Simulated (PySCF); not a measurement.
**C6H6O2: excited-state calculation**

The run: excited-state calculation of C6H6O2 (resorcinol), SMILES Oc1cccc(O)c1. Method and program: TDA wB97X/STO-3G, vertical, IEF-PCM chloroform (non-equilibrium linear response), core orbitals frozen in the response (PySCF 2.14.0).

The geometry comes from this level: GFN2-xTB. It belongs to a series of runs on one base structure; here: solvent chloroform; wB97X/STO-3G; 6 states, TDA; conv 1e-07.

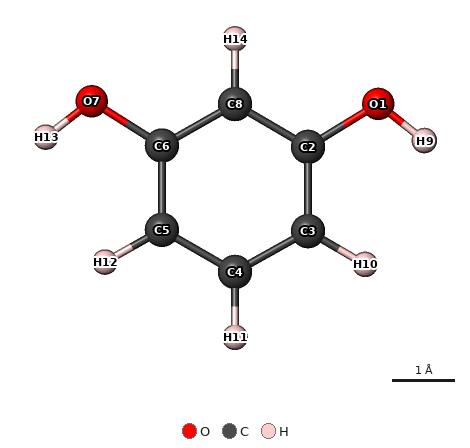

Fig. 1: The structure as given in the input (ball-and-stick view, seen on its broad side; atoms are numbered from 1 in the order of the input).

### The input
```
{"job": {"kind": "uv", "xc": "wB97X", "basis": "STO-3G", "solvent": "chloroform", "nstates": 6, "ntriplets": 0, "tda": true, "scf": {"conv": 1e-07}}, "charge": 0, "multiplicity": 1}
O     -2.241828    -1.444023    -0.225194
C     -1.151028    -0.640336    -0.111228
C     -1.261622     0.744484    -0.036131
C     -0.120862     1.516347     0.079777
C      1.128300     0.926435     0.122337
C      1.238768    -0.458335     0.047706
O      2.443610    -1.087109     0.086688
C      0.099070    -1.241396    -0.070144
H     -3.042648    -0.906140    -0.241725
H     -2.236885     1.210869    -0.068218
H     -0.206712     2.591162     0.138230
H      2.017339     1.535333     0.212993
H      3.149266    -0.434618     0.171931
H      0.184555    -2.313146    -0.129188
```

The first line tells a small driver script what to run in PySCF; the rest is the geometry in Å.

Command:
```bash
OMP_NUM_THREADS=1 python <driver script> task.json out
```

### Output
```
final grid: 121896 points
cycle   1  E = -377.5951044085  dE =  2.286e+00  |g| = 5.561e-01  |ddm| = 5.308e+00
cycle   2  E = -377.6670423564  dE = -7.194e-02  |g| = 3.600e-01  |ddm| = 1.152e+00
cycle   3  E = -377.7027391235  dE = -3.570e-02  |g| = 2.909e-02  |ddm| = 4.343e-01
cycle   4  E = -377.7030689516  dE = -3.298e-04  |g| = 1.044e-02  |ddm| = 6.074e-02
cycle   5  E = -377.7031028112  dE = -3.386e-05  |g| = 2.554e-03  |ddm| = 1.734e-02
cycle   6  E = -377.7031049817  dE = -2.170e-06  |g| = 3.626e-04  |ddm| = 3.708e-03
cycle   7  E = -377.7031051051  dE = -1.234e-07  |g| = 9.871e-05  |ddm| = 1.332e-03
cycle   8  E = -377.7031051117  dE = -6.681e-09  |g| = 4.865e-05  |ddm| = 2.953e-04
converged SCF energy = -377.7031051117

Static polarisability (au): isotropic 46.916, principal 6.435 55.711 78.603

Singlet excitations
state   eV       nm        f      main configurations
  1   6.1643    201.1   0.02986   H->L 0.66, H-1->L+1 0.29
  2   7.7068    160.9   0.08696   H->L+1 0.64, H-1->L 0.33
  3   8.3414    148.6   0.46940   H-1->L 0.61, H->L+1 0.30
  4   8.3433    148.6   1.25690   H-1->L+1 0.65, H->L 0.25
  5   9.2153    134.5   0.00080   H-3->L 0.82, H-4->L+1 0.12
  6   9.2589    133.9   0.00000   H-3->L+1 0.83, H-4->L 0.11
```

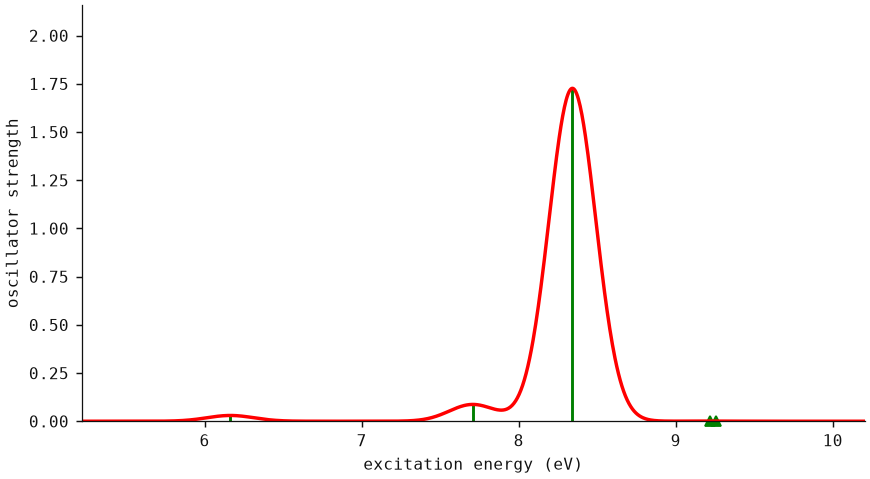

Fig. 2: Computed excitations as sticks (degenerate states added up, dark ones marked on the axis), with a Gaussian envelope of 0.35 eV full width at half maximum, scaled to the tallest. Of the 6 states the lowest lies at 6.16 eV (f = 0.030); the strongest line is at 8.34 eV, or 149 nm (f = 1.726, summed over 2 states that lie within 0.004 eV).

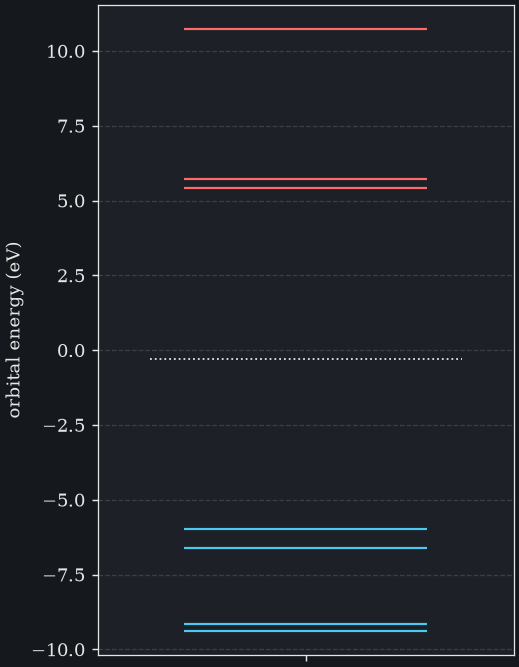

Fig. 3: Orbital energies near the frontier; the dotted line parts filled from empty levels, and levels within 0.02 eV of each other stand side by side. Highest filled −5.98 eV, lowest empty 5.41 eV, 11.39 eV apart.

### Results in brief

| quantity | value |
| --- | --- |
| outcome | converged |
| total energy | −377.703105 hartree |
| HOMO | −5.98 eV |
| LUMO | 5.41 eV |
| dipole moment | 1.93 D |
| mean polarisability | 46.92 a.u. |
| lowest excitation | 6.16 eV |
| hardware | 1 CPU thread, shared host |
| wall time | 5.8 s |
| peak memory | 0.53 GiB |

### Remarks

Settings chosen away from the usual ones: solvent chloroform; wB97X/STO-3G; 6 states, TDA; conv 1e-07.

Hardware used: one thread of Arm Neoverse V1. The machine was shared with other jobs.
